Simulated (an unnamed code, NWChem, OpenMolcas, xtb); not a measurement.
**A small benchmark: dipole moment**

6 molecules with halogens; the dipole moment in D, computed less measured. Shapes, held fixed at every level: PBE0-D4/def2-TZVP. No vibrational averaging. Dipoles are compared by magnitude; molecules under 1 D, whose direction can flip, are left out. Programs: unnamed code, NWChem 7.3.0, OpenMolcas 26.06, xtb 6.7.1. A level may come from different programs for different species; with the same settings they agree closely. Measured values: NIST CCCBDB.

Levels: A = GFN2-xTB; B = r2SCAN-D4/def2-TZVPP; C = B3LYP/6-31G* (Cartesian functions); D = PBE0/def2-SVP.

```json
{"molecule": "CH3F (fluoromethane)", "measured": "1.85", "A": "+0.46", "B": "-0.12", "C": "-0.16", "D": "-0.04"}
{"molecule": "SiH3Cl (chlorosilane)", "measured": "1.31", "A": "+0.36", "B": "-0.09", "C": "+0.37", "D": "+0.06"}
{"molecule": "C2F3N (cyanotrifluoromethane)", "measured": "1.33", "A": "-1.16", "B": "+0.16", "C": "+0.15", "D": "-0.05"}
{"molecule": "C2H3F (SMILES C=CF)", "measured": "1.43", "A": "+0.46", "B": "-0.17", "C": "-0.23", "D": "-0.12"}
{"molecule": "C2HF3 (trifluoroethylene)", "measured": "1.40", "A": "+0.42", "B": "-0.26", "C": "-0.29", "D": "-0.19"}
{"molecule": "C2H5F (SMILES CCF)", "measured": "1.96", "A": "+0.45", "B": "-0.13", "C": "-0.26", "D": "-0.12"}
```

(1) Which level does best on this set, which worst, and which err to one side?

## Answers

(1) 
```
                             level            kind  mean error  mean absolute error  worst case
                          GFN2-xTB  semi-empirical      +0.165                0.552       C2F3N
              r2SCAN-D4/def2-TZVPP        meta-GGA      -0.102                0.155       C2HF3
B3LYP/6-31G* (Cartesian functions)   global hybrid      -0.070                0.243      SiH3Cl
                     PBE0/def2-SVP   global hybrid      -0.077                0.097       C2HF3
```

On this set PBE0/def2-SVP has the smallest mean absolute error and GFN2-xTB the largest. GFN2-xTB is too high in 5 of 6; r2SCAN-D4/def2-TZVPP is too low in 5 of 6; B3LYP/6-31G* (Cartesian functions) is too low in 4 of 6; PBE0/def2-SVP is too low in 5 of 6. The levels differ in basis as well as in method. The tabulated values of C2F3N, C2HF3 are in doubt (older tables, estimates, or at odds with other calculations) and kept here. Over the 4 molecules whose values aren't doubted the mean absolute errors are A 0.432; B 0.128; C 0.255; D 0.085. The set is small.

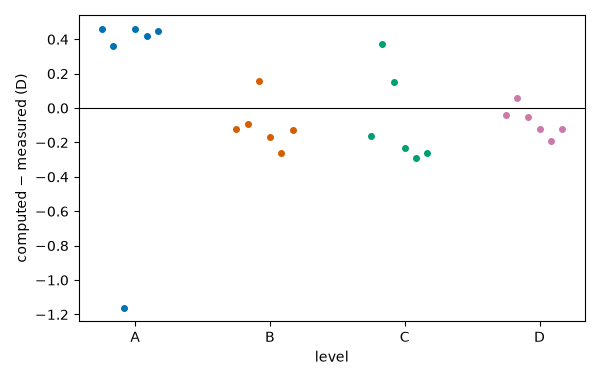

Errors of each level, one point a molecule.

Cost: r2SCAN-D4/def2-TZVPP single point in the unnamed code (6 runs, 5 to 8 atoms), 1.4 to 4.2 s each on 2 threads; PBE0-D4/def2-TZVP vibrational analysis in the unnamed code (6 runs, 5 to 8 atoms), 7.5 to 83 s each on 2 threads. Some hosts were shared with other jobs. The unnamed code was a development build.
